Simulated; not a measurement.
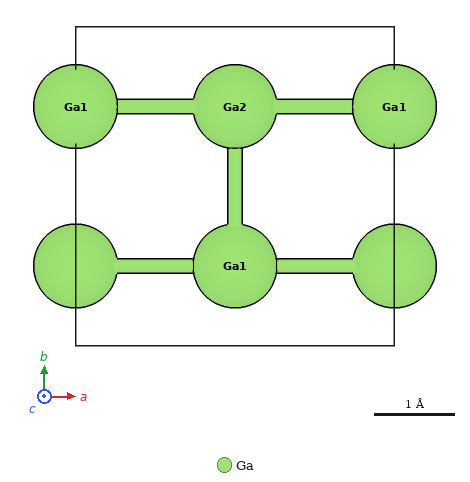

The structure (ball-and-stick view of the cell 2 times as large as that of the calculation, set on its symmetry axes, along the c axis; atoms are numbered from 1 in the order of the input). Near neighbours in the crystal (not all of them lie inside the picture): Ga has 6 Ga at 2.07 to 2.10 Å.

# Ga: single-point calculation

- system: Ga (I4₁/amd, 2 atoms in the cell)
- method: DFT, PBE, all-electron LAPW

## The input
```yaml
crystal:
  lattice:
    - [-2.0063238514, 2.0063238514, 1.0493173709]
    - [2.0063238514, -2.0063238514, 1.0493173709]
    - [2.0063238514, 2.0063238514, -1.0493173709]
  atoms:
    - { symbol: Ga, position: [-0.375, -0.125, -0.25] }
    - { symbol: Ga, position: [0.375, 0.125, 0.25] }
kpoints:
  mp_grid: { grid: [17, 16, 18] }
  band_path:
    path:
      - [0.0, 0.0, 0.0]
      - [0.0, 0.0, 0.5]
      - [-0.5, 0.5, 0.5]
      - [0.0, 0.0, 0.0]
      - [0.3183835529, 0.3183835529, -0.3183835529]
      - [-0.3183835529, 0.6816164471, 0.3183835529]
      - [-0.5, 0.5, 0.5]
      - [0.0, 0.0, 0.5]
      - [0.25, 0.25, 0.25]
    npoints: 8
scf:
  occupations: { method: fermi_dirac, width: 0.08 }
  max_iter: 50
hamiltonian:
  xc: pbe
  pseudopotentials: { kind: all_electron, lapw: { basis_error: 0.001 } }
output:
  forces: true
  stress: true
  eigenvalues: true
  populations: true
```

Launched with:
```bash
dft run input.yaml --threads 1 --pin off --max-ram 2048MiB --backend cpu --events-out ev --progress --plain --runs-dir out
```

## The program's output
```
Warning: crystal.symmetry: narrowed to the stabiliser of the k-point mesh — unitary ops 16 → 2; excluded 14 operations that carry a point of the 17×16×18 mesh (shift [0, 0, 0]) off the mesh (the run samples exactly the mesh kpoints.mp_grid names, as under crystal.symmetry.detect: false, and its converged state has the mesh's symmetry, not the crystal's; ε∞, the Born charges and the force constants of a linear response (`dielectric:` by the response, `phonons.method: dfpt`) are averaged over those of the crystal's operations that the state keeps within a tolerance, where `mesh_tensors`, `unaveraged_element` or `gamma_mean_max_change_ev_ang2` stands beside them; a row that `dielectric.field_direction` solves alone is averaged likewise, with nothing beside; a Γ-centred mesh of equal divisions is mapped onto itself by every operation and keeps the whole group, as does a half-shifted one under kpoints.further_shifts: images)
Ga: projections on atomic orbitals take those of the free atom 1s2 2s2 2p6 3s2 3p6 3d10 4s2 4p1, of charge +0.00 (hamiltonian.pseudopotentials.projection_atoms)
LAPW: plane waves up to 11.213 Å⁻¹, error target 1.0e-3 eV per atom; small_component_spin mean_spin; Ga in spheres of 1.037 Å, 21 of its electrons in bands, Dirac shells [] (how accurate: hamiltonian.pseudopotentials.lapw.basis_error, Limitations)
Engine: dft, aarch64-unknown-linux-gnu
Pseudopotentials: kind: all_electron
Pseudopotential: Ga, LAPW, valence charge 21, lapw/all_electron/scalar/gaussian/Ga, Koelling and Harmon's equation, gaussian nucleus
Functional definition: PBE
  parameter kappa = 0.804
  parameter beta = 0.06672455060314922
  exchange = pbe_x(kappa = kappa, mu = beta*pi^2/3)
  correlation = pbe_c(beta = beta)
Error: memory limit exceeded: the `scf loop` phase needs 5.01 GiB against the run's memory maximum of 2.00 GiB; largest carriers: full-potential basis 2.29 GiB, full-potential states 1.54 GiB, wavefunctions 0.70 GiB, unmodelled-tail allowance 0.28 GiB, full-potential band sums 0.10 GiB; a smaller basis.ecutwfc or, where none is typed, a larger hamiltonian.pseudopotentials.lapw.basis_error lowers the `full-potential` rows, and so do fewer k-points and bands; a later phase of this entry needs more than this one; a spill directory would not be enough: with 2450 of 2450 wavefunction blocks spilled the largest phase would still need 4.32 GiB
with nothing else changed it takes a maximum of at least 5.01 GiB, with nothing to spare, and 5.51 GiB leaves up to a tenth: --max-ram 5.51GiB where that set the maximum, else more of the term that did, and with no share typed, where 5.51 GiB is over 0.88 of the host's memory or its container's limit, a share of 0.88 or more that holds the maximum too (--max-ram-frac F), where one does; The budget is ten elevenths of this run's memory maximum, which was set by `override`, `--max-ram`. Only more of that lifts it, as far as the next of its terms, where there is one: `probe`, the memory found free on the host or within its container's limit (plus what this process already holds); `hard-limit-fraction`, `--max-ram-frac`'s share of the host's memory or its container's limit, at most the whole. Or run on fewer --threads (every phase holds memory for each worker), or reduce the deck (k-points, bands, cutoff, basis.xc_grid; a resume cannot: its deck is fixed); --dry-run prints the memory plan (there is none under scf.eigensolver.kind: dense, nor of a phonons: deck that is refused for the q-mesh of its integrals; under relax.cell it leaves out what runs after the relaxation; the manual's page Python interface lists what else it leaves out, under The engine at run.memory_plan())
```

## Outcome

```csv
quantity,value
outcome,refused by the program
space group (tolerance 0.01 Å),I4₁/amd (141)
hardware,"1 thread of Arm Neoverse V1, 24 GiB of memory available, shared host"
```

The input was spoiled on purpose: a mesh that breaks the symmetry (`kpoints.mp_grid.grid`). The mesh lacks the symmetry of the lattice, so spurious forces and shear stress can appear. The program refused the input: “memory limit exceeded: the `scf loop` phase needs 5.01 GiB against the run's memory maximum of 2.00 GiB; largest carriers: full-potential basis 2.29 GiB, full-potential states 1.54 GiB, wavefunctions 0.70 GiB, unmodelled-tail allowance 0.28 GiB, full-potential band sums 0.10 GiB …”

The run behind this (2 atoms in its input) lasted 3.6 s of wall time on one thread of Arm Neoverse V1. The machine was shared, so the time is rough. The program was a development build.
